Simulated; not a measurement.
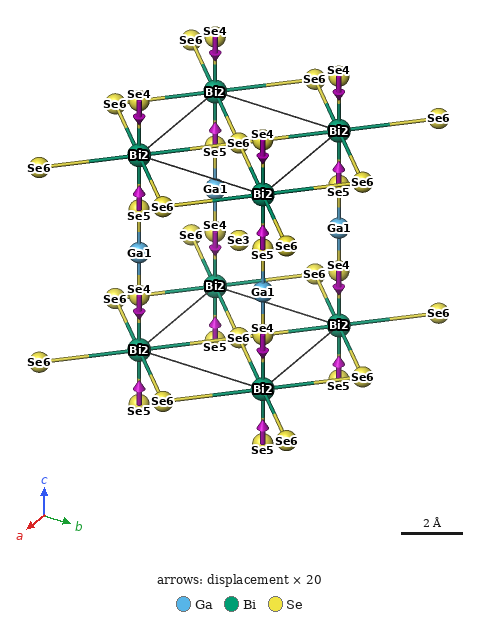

A relaxation of a crystal of GaBiSe₄ (a generated structure, set up in P4/mmm) (coarse preliminary run). The starting structure is drawn; purple arrows show the displacements (the part carried along by the change of the cell is left out), 20 times their true length.

Style: ball-and-stick. Shown: the cell of the calculation, from a free direction.

The calculation used an electronic-structure code, DFT PBE, scalar-relativistic, plane waves, PAW.

Input file:
```yaml
crystal:
  lattice:
    - [4.81884686, 0.0, 0.0]
    - [0.0, 4.81884686, 0.0]
    - [0.0, 0.0, 7.54030141]
  atoms:
    - { symbol: Ga, position: [0.0, 0.0, 0.5] }
    - { symbol: Bi, position: [0.0, 0.0, 0.0] }
    - { symbol: Se, position: [0.5, 0.5, 0.5] }
    - { symbol: Se, position: [0.0, 0.0, 0.28020343] }
    - { symbol: Se, position: [0.0, 0.0, 0.71979657] }
    - { symbol: Se, position: [0.5, 0.5, 0.0] }
basis:
  ecutwfc: 420
kpoints:
  mp_grid: { grid: [4, 4, 2] }
hamiltonian:
  xc: pbe
scf:
  occupations: { method: gaussian, width: 0.1 }
  lower_state_search: "off"
output:
  forces: true
  stress: true
  eigenvalues: true
relax:
  adjacent_minimum: "off"
  f_tol: 0.04
  max_steps: 70
  cell: { stress_tol: 0.4 }
```

Launched with:
```bash
dft run input.yaml --threads 1 --pin off --max-ram 2560MiB --backend cpu --events-out ev --progress --plain --runs-dir out
```

**What happened in the run?**

Over 14 accepted moves (16 points after the start) the energy falls by 3459 meV per atom. Largest force component: 18 eV/Å at the start, 0.013 eV/Å at the end. Pressure: 44.85 GPa at the start and −0.02 GPa at the end. The SCF was repeated twice at an unchanged geometry on a basis and grid sized afresh for the cell, which shifted the energy by 61.9 meV per atom at most. The largest moves relative to the cell, 0.048 Å, are those of Se4 and Se5. Se5 goes along +c. Ga and Bi stay in place. Cell: a = b 4.819 → 4.027 Å (−16.4 %), c 7.540 → 10.655 Å (+41.3 %). Volume −1.3 %. Near-neighbour distances that change, for instance: Se4–Se5 3.315 → 4.780 Å, Bi2–Se4 2.113 → 2.937 Å, Ga1–Se4 1.657 → 2.390 Å, Bi2–Se6 3.407 → 2.847 Å. The space group stays P4/mmm (No. 123).

Limits of the set-up: the k-point mesh may be coarse for a cell with partly filled bands.

Timing: the PBE cell relaxation behind this (6 atoms in its input) took 3.9 min (wall time) on one thread of AMD EPYC (Zen 3), with a peak memory of 0.52 GiB. The host was shared, and the program was a development build.
